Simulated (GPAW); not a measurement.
# Transmission: Cu chain with one O atom in line

The transmission of a Cu chain with one O atom in line, at zero bias (PBE in GPAW, DZP basis). The grey steps count the channels that the perfect lead has open at each energy, the most that could pass. The atoms stand where they were built, without relaxation. Both spins are treated alike.

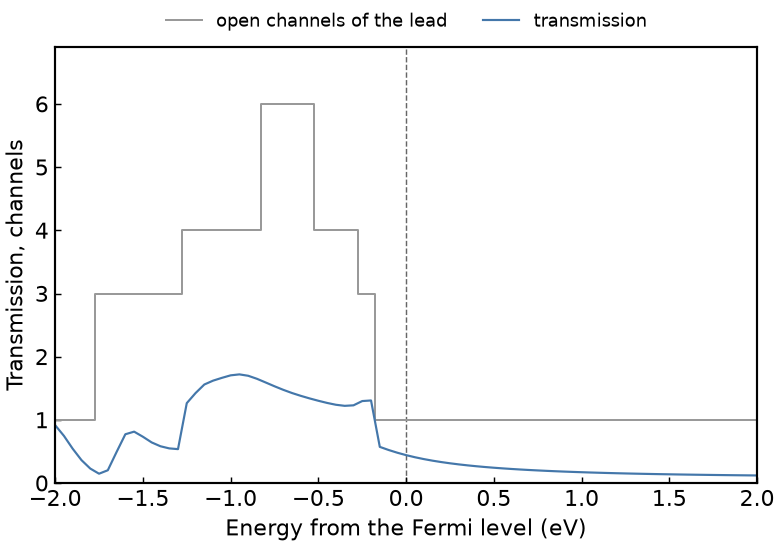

At the Fermi level the lead offers one channel for each spin, of which 0.444 gets through. That makes a conductance of 0.444 G₀ (G₀ = 2e²/h). The leads are straight, evenly spaced chains, which a free chain of such atoms needn't be.

Values given without a source come from calculations.

Cost of the run (GPAW, transmission, PBE, LCAO, Cu10O, 11 atoms, k-mesh 1×1×3, basis dzp, transverse mesh 1×1): 41 s of wall time on 1 thread of Arm Neoverse V2, shared host.
